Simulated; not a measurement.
# Cl$_{3}$HSi···C$_{3}$H$_{5}$ (doublet): what the fields show

```yaml
atoms:
  - { symbol: H, position_ang: [-0.4023, 0.6543, 0.4904] }
  - { symbol: C, position_ang: [-1.1351, -0.4891, 0.1222] }
  - { symbol: C, position_ang: [-0.1833, -1.5272, -0.1596] }
  - { symbol: C, position_ang: [0.3243, -1.7808, -1.3777] }
  - { symbol: Si, position_ang: [0.5637, 2.0103, 0.8286] }
  - { symbol: Cl, position_ang: [2.4415, 1.3271, 1.2746] }
  - { symbol: Cl, position_ang: [0.6819, 3.2442, -0.8023] }
  - { symbol: Cl, position_ang: [-0.1324, 3.0921, 2.4210] }
  - { symbol: H, position_ang: [-1.7353, -0.5829, 1.0234] }
  - { symbol: H, position_ang: [-1.6694, -0.0641, -0.7253] }
  - { symbol: H, position_ang: [0.1796, -2.1059, 0.6861] }
  - { symbol: H, position_ang: [0.0012, -1.2231, -2.2506] }
  - { symbol: H, position_ang: [1.0656, -2.5548, -1.5308] }
```

A transition-state structure; geometry: PBE0-D4/def2-TZVP.

Theory: UKS PBE0-D4/def2-TZVPP.

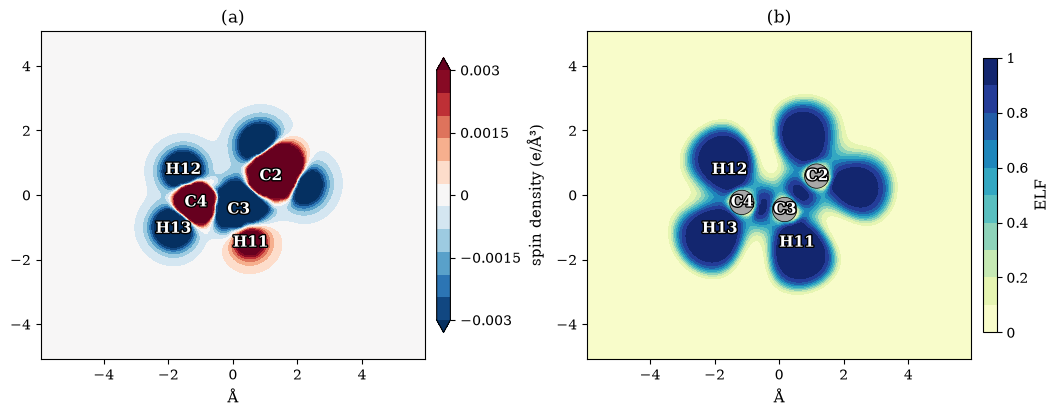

Figure 1. (a) spin density; (b) ELF on the plane of atoms C2, C3 and C4. Grey discs cover the atomic cores in the ELF map.

Question: Interpret the plot.

Answer: The section cuts through C and H sites.
C–C (1.34 Å): the ELF peaks at about 0.95 between the atoms: a short, multiple covalent bond.
C–H (1.08 Å): the ELF climbs to about 1 towards the hydrogen, as it does in any bond to H; an ordinary covalent bond to hydrogen.
C–C (1.44 Å): the ELF peaks at about 0.95 between the atoms, as expected for localised, covalent bonding.
The unpaired spin (1 electron) lies mostly on C2 (about 0.3), Si5 (about 0.2) and C4 (about 0.2), in electrons by Hirshfeld's partition, with opposite, polarisation-induced spin on C3.

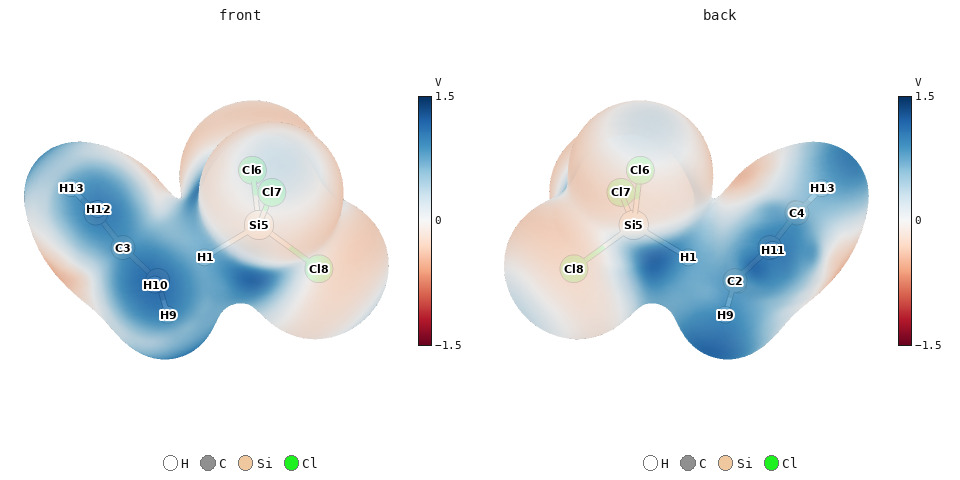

Figure 2. The electrostatic potential painted on the density surface at 0.002 e/bohr³, seen from the front and from behind; the colour scale runs from red (negative) to blue (positive).

Question: Describe the electrostatic potential map.

Answer: The most negative region (about −0.4 V, or −9 kcal/mol for a unit charge) lies over the π face of C3 and C4, the most positive (about +1.2 V, or +28 kcal/mol for a unit charge) over Si5, H9, H10 and H11. Cl6 shows a σ-hole: about +0.3 V at the tip opposite its bond, against about −0.3 V on its flanks. Cl7 shows a σ-hole: about +0.3 V at the tip opposite its bond, against about −0.2 V on its flanks. Cl8 shows a σ-hole: about +0.3 V at the tip opposite its bond, against about −0.2 V on its flanks.

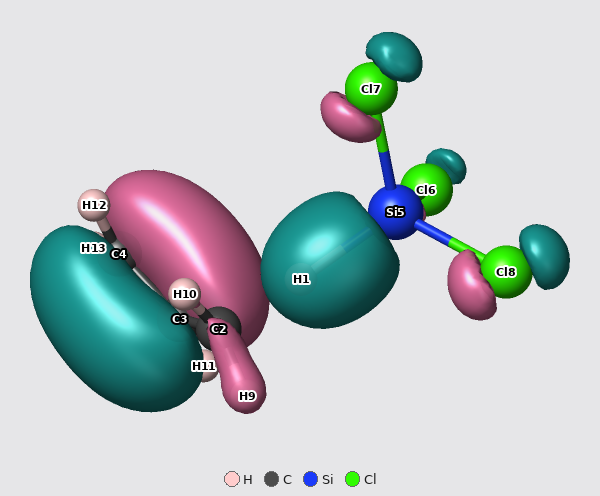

Figure 3. One frontier orbital at ±0.1 Å⁻³ᐟ² (teal and pink are the two phases), seen at a tilt.

Question: Which orbital is it: HOMO (β) or LUMO (β)?

Answer: The HOMO (β), at −7.88 eV. Its weight (Hirshfeld) is mainly on C3 (about 35 %), C4 (about 30 %), Si5 (about 5 %) and H1 (about 5 %); π-bonding across C3–C4.

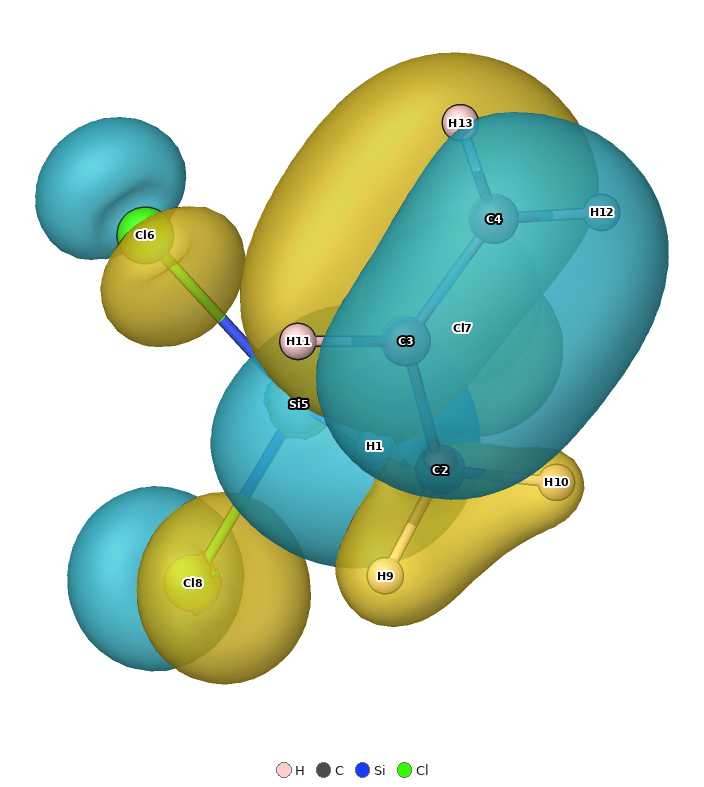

Figure 4. The HOMO−1 (α) at ±0.06 Å⁻³ᐟ² (yellow and cyan are the two phases), seen at an oblique angle.

Question: What is the character of this orbital?

Answer: Its weight (Hirshfeld) is mainly on C4 (about 35 %), C3 (about 30 %) and Si5 (about 10 %); π-bonding across C4–C3. Its energy is −8.36 eV.

A run of the PBE0-D4/def2-TZVPP calculation behind this (13 atoms in its input) took 4.2 s of wall time on one NVIDIA H100 GPU, with 4 threads of AMD EPYC 7R13. Command: `dft run in.yaml --threads 4 --pin off --events-out ev --progress --plain --max-ram 66560MiB --backend cuda --devices 0, --max-vram 37GiB`. The host and GPU were shared, so the time is rough. The program was a development build.
